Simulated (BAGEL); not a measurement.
# BH2SeCl (SMILES ClB[SeH]): B3LYP/def2-SVPD (density fitting with qzvpp-jkfit)

What is the energy change on altering one bond length of BH2SeCl at B3LYP/def2-SVPD (density fitting with qzvpp-jkfit)? 

Program for the calculation: BAGEL 1.2.2.

3 further runs of the same task are left out: 2 that didn't finish, 1 set aside as unsound or not needed.

## 1. The structure to begin with

BH2SeCl has 5 atoms, charge 0, and is taken as a singlet. As SMILES, `ClB[SeH]`. The coordinates come from a PBE0-D4/def2-TZVP relaxation. This is one conformer, not always the lowest.

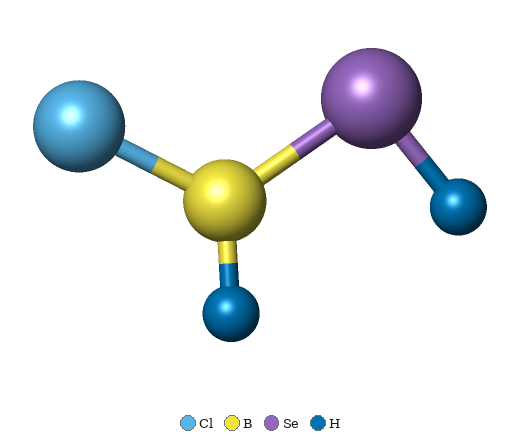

The structure, seen from a chosen angle (chlorine blue, boron yellow, selenium purple, hydrogen blue).

## 2. A single-point energy at B3LYP/def2-SVPD (density fitting with qzvpp-jkfit)

Contents of input.json:

```json
{ "bagel": [

{
  "title": "molecule",
  "basis": "def2-svpd.json",
  "df_basis": "qzvpp-jkfit",
  "angstrom": "true",
  "geometry": [
    { "atom": "Cl", "xyz": [   -2.133400,   -0.290000,   -0.272300 ] },
    { "atom": "B", "xyz": [   -0.406800,   -0.344500,   -0.042400 ] },
    { "atom": "Se", "xyz": [    0.577100,    1.299700,   -0.015900 ] },
    { "atom": "H", "xyz": [    0.133400,   -1.393500,    0.094000 ] },
    { "atom": "H", "xyz": [    1.879500,    0.654700,    0.195200 ] }
  ]
},
{
  "title": "ks",
  "xc_func": "b3lyp"
},
{
  "title": "print",
  "file": "orbitals.molden",
  "orbitals": "true"
}

]}
```

The basis set def2-SVPD is read from a file made from the Basis Set Exchange's data (not shown).

On the command line:

```console
$ BAGEL_NUM_THREADS=1 BAGEL input.json > input.out
```

Output:

```text
* using 1 threads per process

  ===============================================================
  ===============================================================

  *** Geometry ***

  { "atom" : "Cl", "xyz" : [     -4.031542,     -0.548021,     -0.514572 ] },
  { "atom" : "B", "xyz" : [     -0.768741,     -0.651011,     -0.080124 ] },
  { "atom" : "Se", "xyz" : [      1.090561,      2.456077,     -0.030047 ] },
  { "atom" : "H", "xyz" : [      0.252089,     -2.633333,      0.177634 ] },
  { "atom" : "H", "xyz" : [      3.551740,      1.237204,      0.368875 ] },

  Number of auxiliary basis functions:      505

  Since a DF basis is specified, we compute 2- and 3-index integrals:
    o Being stored without compression. Storage requirement is 0.044 GB

  Number of basis functions:      104
  Number of electrons      :       58

    * METHOD: MOLECULE                             0.29

  *** Kohn-Sham DFT ***

    * Removing 7974 points whose weight is below 1.00e-10
    * Grid points: 66556

  === Nuclear Repulsion ===
   197.7879591915

       - DIIS with orbital gradients will be used.

  === KS iteration (b3lyp / def2-svpd.json) ===
      0      -2791.46224115          0.09358990           0.37
      1      -2461.71387806          0.16407660           0.35
      2      -2566.64292645          0.08020250           0.35
      3      -2528.62490630          0.17302378           0.34
      4      -2588.66606925          0.21281712           0.33
      5      -2645.85078454          0.17670480           0.33
      6      -2699.80696644          0.16038532           0.33
      7      -2530.19265113          0.17943012           0.34
      8      -2602.27113392          0.10711281           0.35
      9      -2826.97311976          0.14396973           0.35
     10      -2862.22467425          0.14168653           0.35
     11      -2726.08272080          0.28455728           0.34
     12      -2716.68116582          0.21932842           0.34
     13      -2701.76996720          0.22284818           0.34
     14      -2708.12558159          0.17297753           0.35
     15      -2883.94636066          0.06319870           0.35
     16      -2886.62108442          0.03940582           0.35
     17      -2887.16760969          0.02275559           0.34
     18      -2887.44808675          0.00510966           0.33
     19      -2887.46637241          0.00159070           0.34
     20      -2887.46798536          0.00028716           0.35
     21      -2887.46802616          0.00007022           0.35
     22      -2887.46802803          0.00003041           0.35
     23      -2887.46802873          0.00000644           0.35
     24      -2887.46802875          0.00000174           0.33
     25      -2887.46802875          0.00000069           0.33
     26      -2887.46802876          0.00000016           0.34
     27      -2887.46802876          0.00000004           0.35
     28      -2887.46802876          0.00000002           0.35
     29      -2887.46802876          0.00000001           0.34
     30      -2887.46802876          0.00000000           0.34
    * SCF iteration converged.

    * Permanent dipole moment:
           (   -0.511204,     0.023262,    -0.068513) a.u.

    * METHOD: KS                                  10.95

    * METHOD: PRINT                                0.03

  ===============================================================
```

Wall time 11 s (1 thread of Arm Neoverse V1, shared host); peak memory 0.37 GiB.

## 3. The distorted shape at the same level

Contents of input.json:

```json
{ "bagel": [

{
  "title": "molecule",
  "basis": "def2-svpd.json",
  "df_basis": "qzvpp-jkfit",
  "angstrom": "true",
  "geometry": [
    { "atom": "Cl", "xyz": [      -2.565558,       0.549196,      -0.381419 ] },
    { "atom": "B", "xyz": [      -0.838958,       0.494696,      -0.151519 ] },
    { "atom": "Se", "xyz": [       0.144942,       2.138896,      -0.125019 ] },
    { "atom": "H", "xyz": [       0.133400,      -1.393500,       0.094000 ] },
    { "atom": "H", "xyz": [       1.447342,       1.493896,       0.086081 ] }
  ]
},

{
  "title": "ks",
  "xc_func": "b3lyp"
},

{
  "title": "print",
  "file": "orbitals.molden",
  "orbitals": "true"
}

]}
```

The basis set def2-SVPD is read from a file made from the Basis Set Exchange's data (not shown).

On the command line:

```console
$ BAGEL_NUM_THREADS=1 BAGEL input.json > input.out
```

Output:

```text
* using 1 threads per process

  ===============================================================
  ===============================================================

  *** Geometry ***

  { "atom" : "Cl", "xyz" : [     -4.848202,      1.037830,     -0.720777 ] },
  { "atom" : "B", "xyz" : [     -1.585401,      0.934840,     -0.286329 ] },
  { "atom" : "Se", "xyz" : [      0.273901,      4.041928,     -0.236252 ] },
  { "atom" : "H", "xyz" : [      0.252089,     -2.633333,      0.177634 ] },
  { "atom" : "H", "xyz" : [      2.735080,      2.823054,      0.162670 ] },

  Number of auxiliary basis functions:      505

  Since a DF basis is specified, we compute 2- and 3-index integrals:
    o Being stored without compression. Storage requirement is 0.044 GB

  Number of basis functions:      104
  Number of electrons      :       58

    * METHOD: MOLECULE                             0.29

  *** Kohn-Sham DFT ***

    * Removing 7251 points whose weight is below 1.00e-10
    * Grid points: 67279

  === Nuclear Repulsion ===
   194.4123825456

       - DIIS with orbital gradients will be used.

  === KS iteration (b3lyp / def2-svpd.json) ===
      0      -2791.97341129          0.09305953           0.41
      1      -2463.16668090          0.15335173           0.39
      2      -2567.61226811          0.07949831           0.38
      3      -2534.60205913          0.36835637           0.38
      4      -2585.70296437          0.17221489           0.39
      5      -2697.75506085          0.15018276           0.39
      6      -2700.04202348          0.15043610           0.39
      7      -2525.18675218          0.18009350           0.39
      8      -2603.35858952          0.10392441           0.39
      9      -2706.82296758          0.17266530           0.38
     10      -2707.22991195          0.17422997           0.39
     11      -2825.80706296          0.13062537           0.40
     12      -2720.76301453          0.20056864           0.39
     13      -2713.43223238          0.20839440           0.39
     14      -2705.16434472          0.17496576           0.38
     15      -2869.09806066          0.09582129           0.38
     16      -2885.46082681          0.04832307           0.38
     17      -2885.03509850          0.05468551           0.38
     18      -2887.20483059          0.01520640           0.38
     19      -2887.28377953          0.01041472           0.37
     20      -2887.33893384          0.00471359           0.39
     21      -2887.35175267          0.00213109           0.39
     22      -2887.35544270          0.00023966           0.37
     23      -2887.35547764          0.00006575           0.37
     24      -2887.35548151          0.00001602           0.37
     25      -2887.35548172          0.00000376           0.36
     26      -2887.35548173          0.00000113           0.36
     27      -2887.35548173          0.00000063           0.36
     28      -2887.35548173          0.00000029           0.36
     29      -2887.35548173          0.00000007           0.36
     30      -2887.35548173          0.00000005           0.35
     31      -2887.35548173          0.00000001           0.35
     32      -2887.35548173          0.00000000           0.36
    * SCF iteration converged.

    * Permanent dipole moment:
           (   -0.229417,    -0.594498,     0.007019) a.u.

    * METHOD: KS                                  12.81

    * METHOD: PRINT                                0.03

  ===============================================================
```

It took 14 s on 1 thread of Arm Neoverse V1, shared host; peak memory 0.37 GiB.

## 4. Summary of results

Level: B3LYP/def2-SVPD (density fitting with qzvpp-jkfit).

```
                                                         quantity           value
                                        first shape: total energy  -2887.46803 Eh
                                       first shape: dipole moment          1.31 D
                                         first shape: HOMO energy        -7.61 eV
                                         first shape: LUMO energy        -1.70 eV
                                       first shape: HOMO–LUMO gap         5.91 eV
                                    distorted shape: total energy  -2887.35548 Eh
                                   distorted shape: dipole moment          1.62 D
                                     distorted shape: HOMO energy        -7.28 eV
                                     distorted shape: LUMO energy        -2.15 eV
                                   distorted shape: HOMO–LUMO gap         5.12 eV
energy change with the B2–H4 bond stretched from 1.188 to 2.138 Å        3.063 eV
```

In words: With the B2–H4 bond stretched from 1.188 to 2.138 Å the energy rises by 3.06 eV (295 kJ/mol). The first shape isn't relaxed at this level, so the change isn't measured from a minimum.
